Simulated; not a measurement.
CH$_{7}$BFP: several calculations on one system

Part 1: Relaxation

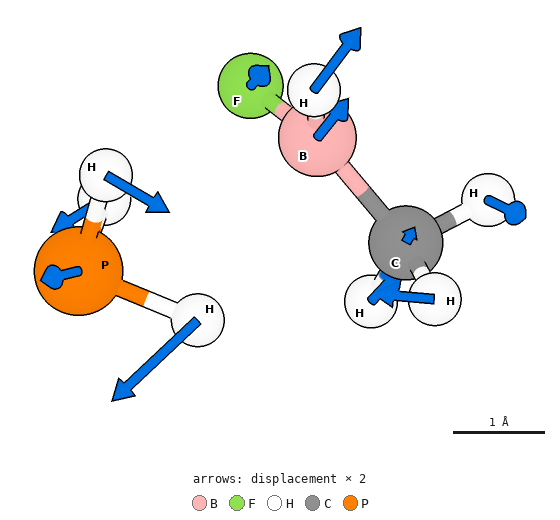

A relaxation of CH₇BFP. The starting structure is drawn; blue arrows show the displacements, 2 times their true length. The two geometries are superimposed by the best rigid fit.

Style: ball-and-stick. Shown at a tilt.

The run was meant to prepare an end point of a later path (reaction) calculation, from a guessed geometry; whether the relaxed structure still is that end point isn't judged here.

Level of theory: RKS BLYP-D4/6-31G*. Settings: no spin polarisation; force threshold 0.03 eV/Å; at most 50 steps.

Question: What did the optimiser do to the structure, and how much energy did it gain?

Answer: The atom that moves furthest after the best rigid fit is an H atom (0.66 Å). Largest moves by element: H 0.66 Å, P 0.33 Å, B 0.33 Å, F 0.23 Å, C 0.11 Å. Near-neighbour distances that change, for instance: H–P 1.425 → 1.435 Å, B–F 1.339 → 1.345 Å. Among the angles between lasting bonds that change: B–C–H 114.2° → 111.0°, H–C–H 105.5° → 108.1°, B–C–H 106.8° → 109.0°. Among other motions, groups turn about B–C by about 25°. After 18 accepted moves (22 points after the start) the energy has fallen by 15.7 kJ/mol. The largest force component goes from 0.56 to 0.028 eV/Å. The line search rejected the trial steps at points 2, 6, 10, 17 of the run, counted from 0. The forces were under the threshold at step 11 (counted from 0), but the run went on from there. Cost: 67 s on 1 thread of Arm Neoverse V1, on a shared host, peak memory 0.14 GiB.

Part 2: Relaxation

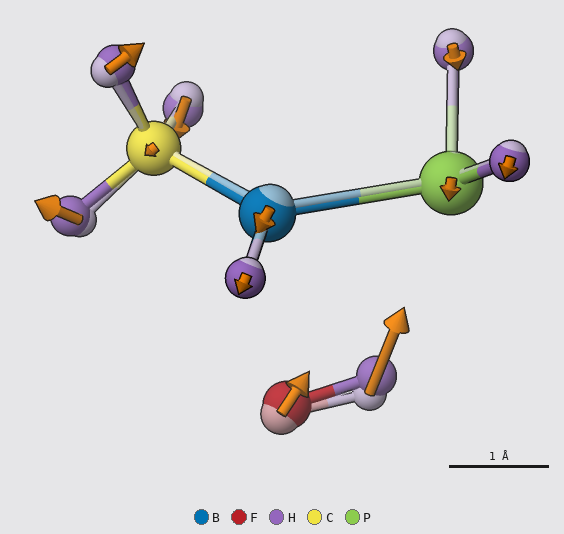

A relaxation of CH₇BFP. The starting structure is drawn faded, the final one solid; orange arrows show the displacements, 5 times their true length. The two geometries are superimposed by the best rigid fit.

The picture is a ball-and-stick view, seen at a tilt.

The run was meant to prepare an end point of a later path (reaction) calculation, from a guessed geometry; whether the relaxed structure still is that end point isn't judged here.

These are results of an electronic-structure code, RKS BLYP-D4/6-31G*, not measurements. (no spin polarisation; force threshold 0.03 eV/Å; at most 50 steps)

**Which element moves most?**

Hydrogen: up to 0.21 Å, against 0.11 Å for fluorine.

**Describe the change and its energy.**

The atom that moves furthest after the best rigid fit is an H atom (0.21 Å). By element the largest moves are H 0.21 Å, F 0.11 Å, B 0.07 Å, P 0.05 Å, C 0.03 Å. Among the contacts that change: B–P 1.916 → 1.937 Å, F–H 0.940 → 0.961 Å, B–H 1.195 → 1.201 Å. After 6 accepted moves (7 points after the start) the energy has fallen by 2.35 kJ/mol. Largest force component: 0.68 eV/Å at the start, 0.026 eV/Å at the end. The line search rejected the trial step at point 2 of the run, counted from 0.

Limits of the set-up: the start holds two separate molecules, 2.5 Å apart at their closest, whose relative position is a soft coordinate.

Part 3: Path

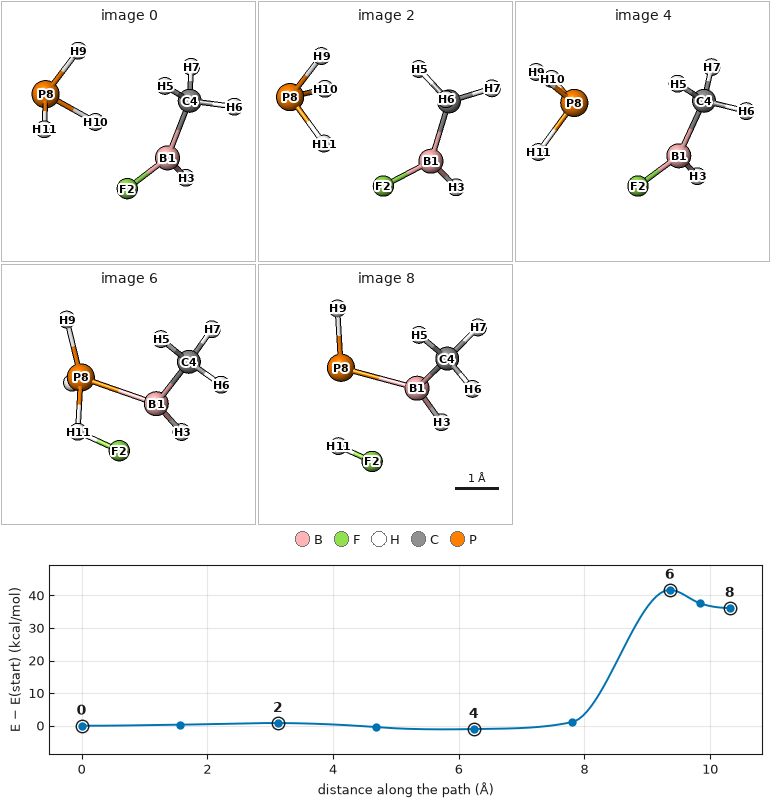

A nudged-elastic-band calculation for CH7BFP, made up at the start of CH4BF and PH3. Images are numbered from 0 (start) to 8 (end). A ball-and-stick model, seen from a free direction.

Computed with RKS BLYP-D4/6-31G*. Run with 7 movable images; climbing image; force threshold 0.05 eV/Å; iteration limit 60; starting path through a guess of the saddle point.

### Read off the barrier and say what moves.

The highest point, image 6, lies 41.7 kcal/mol above the start and 5.6 kcal/mol above the end; the end is at +36.1 kcal/mol relative to the start. Image 4 lies below both ends, at −1.0 kcal/mol, which points to an intermediate minimum that so few images don't resolve. The path has more than one stage, and so few images may leave a stage unresolved. Breaking: B1–F2 (1.34 → 1.69 at the top → 2.41 Å), P8–H11 (1.43 → 1.73 at the top → 2.35 Å). Forming: B1–P8 (3.70 → 2.01 at the top → 1.94 Å), F2–H11 (2.71 → 1.18 at the top → 0.96 Å). The band converged in 29 iterations. The largest component of the band force went from 9.7 to 0.049 eV/Å. The climbing image converged on the top of the path. Its vibrational analysis gives one imaginary mode (827i cm⁻¹), as a transition state must have.

Limits of the set-up: the start holds two separate molecules, 2.7 Å apart at their closest, whose relative position is a soft coordinate.
